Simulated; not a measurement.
## 1T-GeS2 bilayer (AA) in a perpendicular field

Wanted: the out-of-plane response of the 1T-GeS2 bilayer (AA). A positive field points along +c.

Program: an electronic-structure code. Level of theory: plane-wave DFT, PBEsol-D3(BJ), built-in PAW, in the first sound run; inputs show where later runs differ. Results are calculated unless marked as measured.

## Step 1: The structure

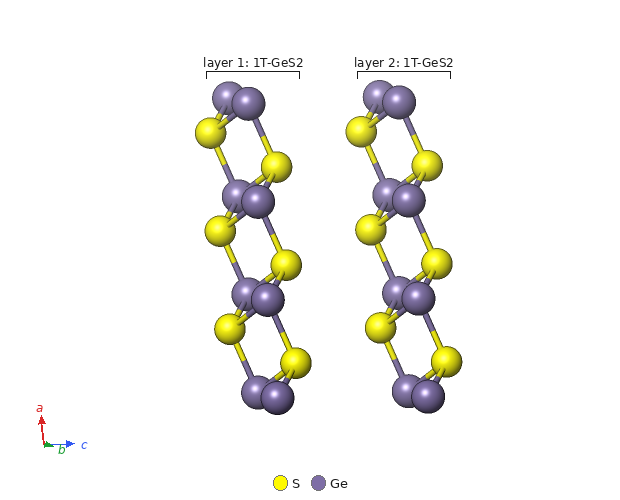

The cell as given, from the side, with the c axis across the page (sulfur yellow, germanium purple). 3×1×1 cells are drawn. Some periodic images of atoms are drawn too.

The cell holds 6 atoms: 4 S and 2 Ge. Its edges and angles: a = 3.450 Å, b = 3.450 Å, c = 44.178 Å, α = 90.0°, β = 90.0°, γ = 120.0°. Regions: layer 1: 1T-GeS2, 3 atoms (2 S and 1 Ge); layer 2: 1T-GeS2, 3 atoms (2 S and 1 Ge). Vacuum lies along c.

## Step 2: Relaxing the slab

The starting cell is a guess, so the in-plane lattice and the atoms are relaxed first, with the slab cut off from its images along the normal.

Contents of input.yaml:

```yaml
crystal:
  lattice:
    - [3.45, 0.0, 0.0]
    - [-1.725, 2.9877876431, 0.0]
    - [0.0, 0.0, 44.1777087641]
  atoms:
    - { symbol: S, position: [0.6666666667, 0.3333333333, 0.4255539847] }
    - { symbol: Ge, position: [0.0, 0.0, 0.4458001047] }
    - { symbol: S, position: [0.3333333333, 0.6666666667, 0.4660462246] }
    - { symbol: S, position: [0.6666666667, 0.3333333333, 0.5339537754] }
    - { symbol: Ge, position: [0.0, 0.0, 0.5541998953] }
    - { symbol: S, position: [0.3333333333, 0.6666666667, 0.5744460153] }
  periodic: [true, true, false]
kpoints:
  mp_grid: { grid: [12, 12, 1] }
hamiltonian:
  xc: pbesol
  dispersion: d3bj
scf:
  occupations: { method: fermi_dirac, width: 0.05 }
  convergence: { dr2_threshold: 1.0e-09 }
relax:
  f_tol: 0.004
  max_steps: 90
  cell: {}
output:
  write_potential: true
  write_density: true
  volumetric_format: npy
```

Run with:

```console
dft run input.yaml --threads 4 --pin off --max-ram 6144MiB --backend cpu --events-out ev --progress --plain --runs-dir out
```

Numbers of over 12 decimals in the logs are rounded to 6 here.

Log:

```text
Warning: relax.cell: scf.convergence.dr2_threshold = 1e-9 eV is looser than the 2.183243817e-10 eV advised for a relaxation that steers and ends on the stress (1e-10 eV for each atom of the cell: 6, times the square of relax.cell.stress_2d_tol = 0.05 N/m over 16.6 Å (the atoms' height at the walk's start and 5 Å past either face), 3.016e-2 GPa, over a crystal's default 0.05). What an SCF threshold leaves in a stress goes as its square root, and in the free energy as the threshold itself, and one threshold admits the most on a small cell: [figures from the program's tests cut] Set scf.convergence.dr2_threshold to 2.183243817e-10 eV or tighter. [rest of the remark cut]
Engine: dft, aarch64-unknown-linux-gnu
Pseudopotentials: kind: paw
Pseudopotential: S, paw, valence charge 6, recommended cutoff 420 eV (normal), S.paw
Pseudopotential: Ge, paw, valence charge 14, recommended cutoff 420 eV (normal), Ge.paw
Functional definition: PBEsol
  exchange = pbesol_x
  correlation = pbesol_c
Crystal: 6 atoms, lattice volume = 455.378 Å³
Basis set: ecut = 420 eV, 8847 PW (Γ), exchange–correlation on 48×48×600 points (8 copies of the dense FFT grid, shifted against one another)
Bands: 32, of which v1, the nominal top of the filled ones, is band 26 counted from 1 (25 counted from 0)
Symmetry: 12 space group operations
Space group: P-3m1 (ITA 164), of the structure as read, at distance tolerance 7.7e-5 Å
k-points: 19 of 144
Non-local potential: S, projectors of the file, l = 0: 2, l = 1: 2, l = 2: 2
Non-local potential: Ge, projectors of the file, l = 0: 2, l = 1: 2, l = 2: 3, l = 3: 1
PAW form: soft (Blöchl's): semilocal exchange-correlation on the pseudo side does not see the compensation charge
PAW frozen core: S, regenerated for the run's functional, and the local potential with it (the file was generated under x = pbe(κ = 0.804, μ = 0.219515), c = pbe(β = 0.066725))
PAW frozen core: Ge, regenerated for the run's functional, and the local potential with it (the file was generated under x = pbe(κ = 0.804, μ = 0.219515), c = pbe(β = 0.066725))
PAW one-centre angular grid: S, 110 points (default); XC on 64 Gauss nodes
PAW one-centre angular grid: Ge, 590 points (default); XC on 64 Gauss nodes
Initial density: superposition of atomic densities (neutral atoms: chi_scale 0, normalization atom), corrected by the library's trained network
Initial wavefunctions: pseudopotential atomic-orbital guess
Functional: x = pbesol(κ = 0.804, μ = 0.123457), c = pbesol(β = 0.046)
SCF iter   1: F=—  HF=-12043.612844 eV  |F-HF|=—  |Δ(HF+E_count)|=         —  Δρ=3.31e-3  dr2=8.19e-2  ethr=1.77e-3  ⟨swp⟩=16.2  Hψ=5017  notcnv=0
preconditioner: auto → Resta (q_TF=auto, 1.900 Å⁻¹)  ε∞=1.5  [insulator: Δε(μ)=0.719 eV  Ē_g=17.982 eV  σ=0.050 eV  W_gap=1.00  n_scr=26 (ndim 8)  ℏωp=12.5 eV  f_vac=0.764  D(μ)=0.00/eV (n_scr^D=0)  ε∞_Penn≈1.5  vacuum switching on, ρ_ref=2.3e-2 e/Å³]
SCF iter   2: F=—  HF=-12043.599433 eV  |F-HF|=—  |Δ(HF+E_count)|=   1.34e-2  Δρ=1.50e-3  dr2=5.02e-2  ethr=1.57e-4  ⟨swp⟩=4.9  Hψ=1569  notcnv=0  defer=19
SCF iter   3: F=—  HF=-12043.594399 eV  |F-HF|=—  |Δ(HF+E_count)|=   5.03e-3  Δρ=8.72e-4  dr2=1.21e-2  ethr=9.66e-5  ⟨swp⟩=3.8  Hψ=967  notcnv=0  defer=19
SCF iter   4: F=—  HF=-12043.593938 eV  |F-HF|=—  |Δ(HF+E_count)|=   4.61e-4  Δρ=4.35e-4  dr2=1.64e-3  ethr=2.32e-5  ⟨swp⟩=2.5  Hψ=839  notcnv=0  defer=19
SCF iter   5: F=—  HF=-12043.594337 eV  |F-HF|=—  |Δ(HF+E_count)|=   3.99e-4  Δρ=1.09e-4  dr2=4.69e-5  ethr=3.15e-6  ⟨swp⟩=3.6  Hψ=1206  notcnv=0  defer=19
SCF iter   6: F=—  HF=-12043.594371 eV  |F-HF|=—  |Δ(HF+E_count)|=   3.42e-5  Δρ=2.68e-5  dr2=4.38e-6  ethr=9.03e-8  ⟨swp⟩=3.2  Hψ=1321  notcnv=0  defer=19
SCF iter   7: F=—  HF=-12043.594253 eV  |F-HF|=—  |Δ(HF+E_count)|=   1.18e-4  Δρ=7.88e-6  dr2=2.66e-7  ethr=8.42e-9  ⟨swp⟩=3.0  Hψ=1338  notcnv=0  defer=19
SCF iter   8: F=—  HF=-12043.594253 eV  |F-HF|=—  |Δ(HF+E_count)|=   1.46e-7  Δρ=2.40e-6  dr2=2.15e-8  ethr=5.11e-10  ⟨swp⟩=3.6  Hψ=1353  notcnv=0  defer=19
SCF iter   9: F=—  HF=-12043.594253 eV  |F-HF|=—  |Δ(HF+E_count)|=   8.84e-9  Δρ=4.44e-7  dr2=1.02e-9  ethr=4.13e-11  ⟨swp⟩=2.5  Hψ=1182  notcnv=0  defer=19
SCF iter  10: F=-12043.594253 eV  HF=-12043.594253 eV  |F-HF|=3.42e-10  |Δ(HF+E_count)|=   4.99e-9  Δρ=1.03e-7  dr2=8.31e-11  ethr=1.92e-12  ⟨swp⟩=12.5  Hψ=5187  notcnv=0
SCF 1 converged in 10 iterations: F = -12043.594253 eV  dr2 = 8.31e-11
  greatest PAW one-centre occupation: 0.999 electrons in one spin orbital (limit 2), on the Ge atom at site 4 (counted from 0), in its partial waves of l = 2
relax step   1: F+E_penalty+E_count = -12043.59425279 eV  Δ(F+E_penalty+E_count) = +0.000e0 eV  max|allowed force component| = 5.819e0 eV/Å  Δτ_max = 0.0000 Å  P = +42.698 N/m  Ω = 455.378 Å³  fix = [c, alpha, beta]  reactions: c +0.000 N/m  (10 SCF iters, accepted)
Crystal: 6 atoms, lattice volume = 467.141 Å³
Basis set: ecut = 420 eV, 9093 PW (Γ), exchange–correlation on 48×48×600 points (8 copies of the dense FFT grid, shifted against one another)
Initial density: handed on by an earlier stage of this run
Initial wavefunctions: those handed on with the density
iter 1 solved again at ethr=7.12e-4 eV; its pass at ethr=3.10e-3 eV (dr2=3.70e-1 eV) is discarded
SCF iter   1: F=—  HF=-12047.569866 eV  |F-HF|=—  |Δ(HF+E_count)|=         —  Δρ=7.11e-3  dr2=3.70e-1  ethr=7.12e-4  ⟨swp⟩=2.0  Hψ=4815  notcnv=0
preconditioner: auto → LDOS  [insulator: Δε(μ)=0.149 eV  Ē_g=17.439 eV  σ=0.050 eV  W_gap=0.59  n_scr=26 (ndim 8)  ℏωp=12.4 eV  f_vac=0.757  D(μ)=0.53/eV (n_scr^D=6)  ε∞_Penn≈1.5  β→1.0]
SCF iter   2: F=—  HF=-12047.682905 eV  |F-HF|=—  |Δ(HF+E_count)|=   1.13e-1  Δρ=6.68e-3  dr2=7.00e-1  ethr=7.12e-4  ⟨swp⟩=6.2  Hψ=1863  notcnv=0  defer=3
SCF iter   3: F=—  HF=-12047.482069 eV  |F-HF|=—  |Δ(HF+E_count)|=   2.01e-1  Δρ=1.20e-3  dr2=1.75e-2  ethr=7.12e-4  ⟨swp⟩=4.3  Hψ=1349  notcnv=0  defer=19
SCF iter   4: F=—  HF=-12047.478091 eV  |F-HF|=—  |Δ(HF+E_count)|=   3.98e-3  Δρ=3.80e-4  dr2=1.95e-3  ethr=3.36e-5  ⟨swp⟩=3.4  Hψ=1492  notcnv=0  defer=18
SCF iter   5: F=—  HF=-12047.477560 eV  |F-HF|=—  |Δ(HF+E_count)|=   5.31e-4  Δρ=9.71e-5  dr2=2.60e-5  ethr=3.76e-6  ⟨swp⟩=2.9  Hψ=1243  notcnv=0  defer=18
SCF iter   6: F=—  HF=-12047.477510 eV  |F-HF|=—  |Δ(HF+E_count)|=   5.00e-5  Δρ=3.73e-5  dr2=1.14e-5  ethr=5.00e-8  ⟨swp⟩=3.4  Hψ=1528  notcnv=0  defer=18
SCF iter   7: F=—  HF=-12047.477502 eV  |F-HF|=—  |Δ(HF+E_count)|=   7.61e-6  Δρ=7.86e-6  dr2=2.16e-7  ethr=2.19e-8  ⟨swp⟩=2.7  Hψ=1174  notcnv=0  defer=18
[...]
SCF iter   9: F=-12049.128108 eV  HF=-12049.128108 eV  |F-HF|=2.39e-9  |Δ(HF+E_count)|=   3.46e-8  Δρ=2.69e-7  dr2=2.16e-10  ethr=1.92e-12  ⟨swp⟩=12.1  Hψ=5234  notcnv=0
SCF 3 converged in 9 iterations: F = -12049.128108 eV  dr2 = 2.16e-10
relax step   3: F+E_penalty+E_count = -12049.12810792 eV  Δ(F+E_penalty+E_count) = -1.651e0 eV  max|allowed force component| = 1.166e0 eV/Å  Δτ_max = 0.1944 Å  P = +0.416 N/m  Ω = 460.119 Å³  energy of the carried Pulay correction = -2.288e-4 eV  fix = [c, alpha, beta]  reactions: c +0.000 N/m  (9 SCF iters, accepted)
[...]
relax step   4: F+E_penalty+E_count = -12049.38236605 eV  Δ(F+E_penalty+E_count) = -2.543e-1 eV  max|allowed force component| = 3.639e-1 eV/Å  Δτ_max = 0.1944 Å  P = -0.664 N/m  Ω = 445.329 Å³  energy of the carried Pulay correction = +4.930e-4 eV  fix = [c, alpha, beta]  reactions: c -0.000 N/m  (11 SCF iters, accepted)
[...]
relax step   5: F+E_penalty+E_count = -12049.47289835 eV  Δ(F+E_penalty+E_count) = -9.053e-2 eV  max|allowed force component| = 2.071e-1 eV/Å  Δτ_max = 0.1937 Å  P = -1.619 N/m  Ω = 442.077 Å³  energy of the carried Pulay correction = +6.548e-4 eV  fix = [c, alpha, beta]  reactions: c -0.000 N/m  (10 SCF iters, accepted)
[...]
relax step   6: F+E_penalty+E_count = -12049.48756485 eV  Δ(F+E_penalty+E_count) = -1.467e-2 eV  max|allowed force component| = 7.889e-2 eV/Å  Δτ_max = 0.0686 Å  P = -0.706 N/m  Ω = 437.993 Å³  energy of the carried Pulay correction = +8.598e-4 eV  fix = [c, alpha, beta]  reactions: c -0.000 N/m  (10 SCF iters, accepted)
[...]
relax step   7: F+E_penalty+E_count = -12049.48950307 eV  Δ(F+E_penalty+E_count) = -1.938e-3 eV  max|allowed force component| = 3.006e-3 eV/Å  Δτ_max = 0.0196 Å  P = +0.034 N/m  Ω = 435.599 Å³  energy of the carried Pulay correction = +9.809e-4 eV  fix = [c, alpha, beta]  reactions: c +0.000 N/m  (8 SCF iters, accepted)
[...]
relax step   8: F+E_penalty+E_count = -12049.48952810 eV  Δ(F+E_penalty+E_count) = -2.503e-5 eV  max|allowed force component| = 1.271e-3 eV/Å  Δτ_max = 0.0035 Å  P = +0.023 N/m  Ω = 435.582 Å³  energy of the carried Pulay correction = +9.818e-4 eV  fix = [c, alpha, beta]  reactions: c +0.000 N/m  (7 SCF iters, accepted)
Initial wavefunctions: pseudopotential atomic-orbital guess (no wavefunctions were taken with the density)
iter 1 solved again at ethr=4.66e-7 eV; its pass at ethr=3.10e-3 eV (dr2=2.42e-4 eV) is discarded
SCF iter   1: F=—  HF=-12049.489054 eV  |F-HF|=—  |Δ(HF+E_count)|=         —  Δρ=1.28e-5  dr2=1.58e-7  ethr=4.66e-7  ⟨swp⟩=5.7  Hψ=7102  notcnv=0
eigensolver tolerance schedule: the retry pair's looser diagonalisation over-reported the residual by 1528.78 of it (diagonalisation noise at 0.30 of the residual, at the tolerance the schedule requests for it); recorded, not acted on — ethr = c·dr2/N_el stays at c = 1.0e-1
SCF iter   2: F=—  HF=-12049.488909 eV  |F-HF|=—  |Δ(HF+E_count)|=   1.44e-4  Δρ=9.02e-6  dr2=1.25e-7  ethr=3.05e-10  ⟨swp⟩=4.1  Hψ=1793  notcnv=0
SCF iter   3: F=—  HF=-12049.488909 eV  |F-HF|=—  |Δ(HF+E_count)|=   7.38e-8  Δρ=2.21e-6  dr2=1.03e-8  ethr=2.39e-10  ⟨swp⟩=2.9  Hψ=1128  notcnv=0
SCF iter   4: F=—  HF=-12049.488909 eV  |F-HF|=—  |Δ(HF+E_count)|=   1.22e-9  Δρ=7.22e-7  dr2=1.39e-8  ethr=1.98e-11  ⟨swp⟩=3.0  Hψ=1329  notcnv=0
SCF iter   5: F=—  HF=-12049.488909 eV  |F-HF|=—  |Δ(HF+E_count)|=   1.37e-9  Δρ=4.39e-7  dr2=6.03e-9  ethr=1.98e-11  ⟨swp⟩=2.3  Hψ=865  notcnv=0
SCF iter   6: F=-12049.488909 eV  HF=-12049.488909 eV  |F-HF|=3.49e-10  |Δ(HF+E_count)|=  5.38e-10  Δρ=1.20e-7  dr2=1.84e-10  ethr=1.92e-12  ⟨swp⟩=12.8  Hψ=5136  notcnv=0
SCF 9 converged in 6 iterations: F = -12049.488909 eV  dr2 = 1.84e-10
relax step   9: F+E_penalty+E_count = -12049.48890929 eV  Δ(F+E_penalty+E_count) = +6.188e-4 eV  max|allowed force component| = 1.176e-3 eV/Å  Δτ_max = 0.0000 Å  P = +0.011 N/m  Ω = 435.582 Å³  fix = [c, alpha, beta]  reactions: c +0.000 N/m  stress off target by 1.14e-2 N/m on what of the cell is left free  SCF on the basis re-selected at this cell (its energy is not comparable with the rows above)  (6 SCF iters)
basis re-selected at this cell: Δ(F+E_penalty+E_count) = +6.188e-4 eV, ΔP = -0.011 N/m vs the last step (what re-selecting the basis moved, of the pressure what is left beyond the Pulay correction that the steps carried, after the strain that the cell walked since its last selection, with what the two solves' SCF thresholds leave and, on support functions, any second-order correction that the steps lacked; it is no m [...]
WARN: The output density's exchange-correlation potential varies sharply where the density is thin. Do not read a vacuum level from v_tot or v_xc, or from such a field of the output density. On a cell that repeats whose density bears no net charge and no dipole along the vacuum's axis use v_es (v_loc + v_h of the components); under efield.dipole_correction with no amplitude use v_es + v_field, which holds any externa [...]
SCF converged after 6 iterations
Free energy (F): -12049.488909 eV
Harris-Foulkes:  -12049.488909 eV  (|F-HF|=3.49e-10)
Internal energy: -12049.488738 eV  (E = F + TS)
E sigma→0 (E₀):  -12049.488823 eV
Entropy (-TS):   -0.000172 eV (-0.029 meV/atom)
Fermi energy:    -5.958364 eV
--- Per-component energies (eV) ---
  E_band       = -996.435571
  E_kinetic    = 651.971120
  E_local      = -195511.306427  (includes V_loc(G=0)·N_el)
  E_nonlocal   = 961.514110
  E_hartree    = 97018.325071
  E_xc         = -534.228555
  E_vxc        = -478.970438  (∫ρ·V_xc dr)
  E_paw        = -6300.906808  (= ΣΔE_a)
  E_vpaw       = -656.297105  (= ΣTr[D̂ρ^β])
  E_aug_tail   = 0.000696  (compensation charges beyond the density's cutoff)
  E_ewald      = 91664.420897
  E_disp       = -1.362512  (pairwise vdW)
  E_core_change = 2.083670  (= ΣΔE_core)
  E_smearing   = -0.000172  (= −TS)
  E_closure    = 0.000000  (closes the sum)
  Σ components = -12049.488909   (vs F -12049.488909, Δ=0.00e0)
--- Forces (eV/Å), atoms counted from 1 ---
  atom   1  S      0.00000000    -0.00000000    -0.00029313
  atom   2  Ge     0.00000000     0.00000000    -0.00069407
  atom   3  S      0.00000000     0.00000000    -0.00117584
  atom   4  S      0.00000000    -0.00000000     0.00117584
  atom   5  Ge     0.00000000    -0.00000000     0.00069407
  atom   6  S      0.00000000     0.00000000     0.00029313
  max |Σ_I F_I| component: 1.85e-17 eV/Å
--- 2D stress c σ (N/m, compression-positive) ---
        0.011422      -0.000000      -0.000000
        0.000000       0.011422      -0.000000
       -0.000000      -0.000000       0.000000
  P = ½ c Tr σ = 0.0114 N/m
--- Band table (eV; the first three rows and the last of 19) ---
  k-point 0: bands = [... 22 lower, -6.5723, -6.5723, -6.4868, -6.4868, -3.9801, -3.3440, -2.2949, -2.2489, ... 2 higher]
  k-point 1: bands = [... 22 lower, -6.8842, -6.7266, -6.4269, -6.3231, -3.5230, -3.2486, -1.8848, -1.8111, ... 2 higher]
  k-point 2: bands = [... 22 lower, -7.7510, -6.7567, -6.4330, -6.2770, -3.7206, -3.4099, -1.5935, -1.2554, ... 2 higher]
  k-point 18: bands = [... 22 lower, -7.8938, -7.8938, -7.0983, -7.0983, -4.7047, -3.8895, -0.7861, -0.7861, ... 2 higher]
  the weakly bound empty levels are not read free of the cell's end (no_gap_told)
--- Relaxed structure (8 steps of the walk, 8 accepted, 1 SCFs on fresh bases) ---
  F+E_penalty+E_count = -12049.48890929 eV   max|allowed force component| = 1.176e-3 eV/Å   (the final SCF, on the basis selected at the relaxed cell)
  cell:  # Å, volume = 435.5816 Å³
    - [3.374177, 0, 0]
    - [-1.687088, 2.922123, 0]
    - [0, 0, 44.1777087641]
  atoms:
    - { symbol: S, position: [0.666667, 0.333333, 0.406077] }
    - { symbol: Ge, position: [0, 0, 0.437589] }
    - { symbol: S, position: [0.333333, 0.666667, 0.469075] }
    - { symbol: S, position: [0.666667, 0.333333, 0.530925] }
    - { symbol: Ge, position: [0, 0, 0.562411] }
    - { symbol: S, position: [0.333333, 0.666667, 0.593923] }
```

Wall time 46 s (4 threads of Arm Neoverse V2, shared host); peak memory 0.95 GiB; 2.8 min of CPU time.

Step by step:

```csv
step,energy less that of the first step (eV),largest force component (eV/Å),volume (Å³)
1,0.0000,5.8188,455.38
2,-3.8831,3.3089,467.14
3,-5.5339,1.1665,460.12
4,-5.7881,0.3639,445.33
5,-5.8786,0.2071,442.08
6,-5.8933,0.0789,437.99
7,-5.8953,0.0030,435.60
8,-5.8953,0.0013,435.58
9*,-5.8947,0.0012,435.58
```

Relaxation steps marked * repeat the geometry before them on a plane-wave basis chosen anew for their cell, so energy and pressure can jump there.

Forces are held to the 12 operations that the run works with; a distortion that breaks them can't arise in this run.

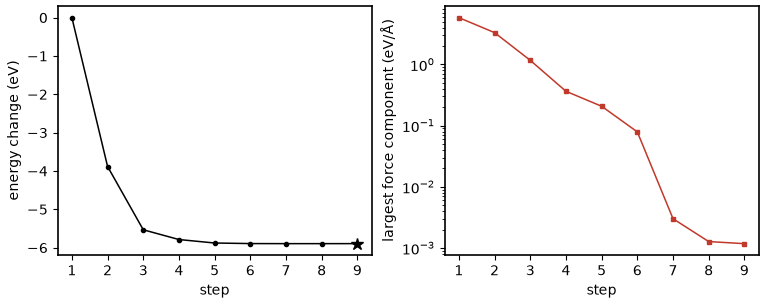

Energy and largest force along the relaxation. Stars mark steps on a basis chosen anew.

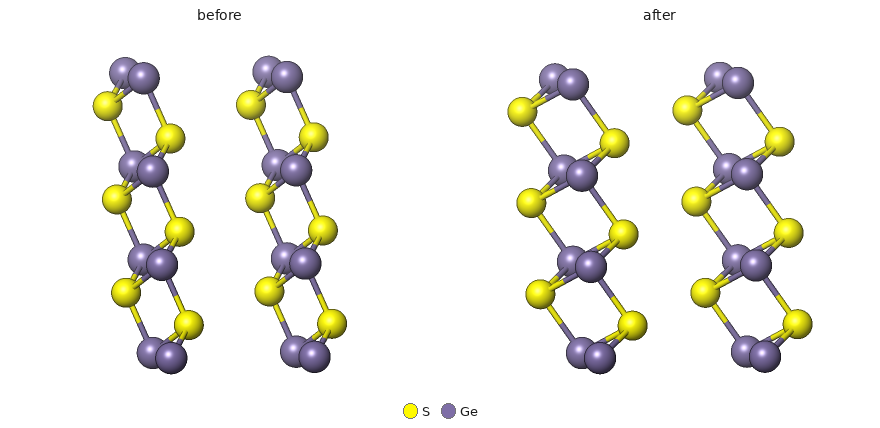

The structure before and after the relaxation, drawn at the same scale.

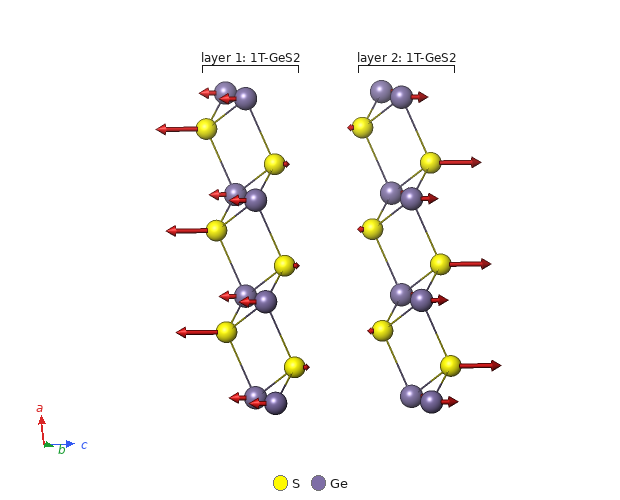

Displacements in the relaxation, exaggerated, measured against the changing cell; the longest in the cell stands for 0.86 Å. 3×1×1 cells are drawn. Some periodic images of atoms are drawn too.

```csv
cell as run,before,after,change
a (Å),3.450,3.374,-2.2 %
b (Å),3.450,3.374,-2.2 %
```

The atoms that moved most (Å, along periodic axes as changes of fractional coordinates times the final cell, across vacuum about the mean position):

```csv
atom,dx,dy,dz,length
S1,0.000,0.000,-0.860,0.860
S6,0.000,0.000,0.860,0.860
Ge2,0.000,0.000,-0.363,0.363
Ge5,0.000,0.000,0.363,0.363
S3,0.000,0.000,0.134,0.134
S4,0.000,0.000,-0.134,0.134
```

The relaxed structure:

```xyz
6
Lattice="3.3742 0.0000 0.0000 -1.6871 2.9221 0.0000 0.0000 0.0000 44.1777" Properties=species:S:1:pos:R:3
S     1.6871    0.9740   17.9395
Ge    0.0000    0.0000   19.3317
S     0.0000    1.9481   20.7227
S     1.6871    0.9740   23.4551
Ge    0.0000    0.0000   24.8460
S     0.0000    1.9481   26.2382
```

This step gave:

- energy at zero smearing: -12049.4888 eV

The lattice constant a goes from 3.450 to 3.374 Å.

[end of part 1 of 4]

[Logs are printed without paths, hosts, clocks, repeated set-up lines and the standing remarks that a program may print on its own settings, such as how far it seeks lower states.]

[Hosts, paths, dates, database ids (printed as entryN), source tags and the programs' standing remarks are cut or masked in the printed files.]

[Maps of the electrostatic potential energy from the program leave out the sawtooth potential of an applied field or a dipole correction, so their vacuum need not be flat; planar profiles and work functions include it.]
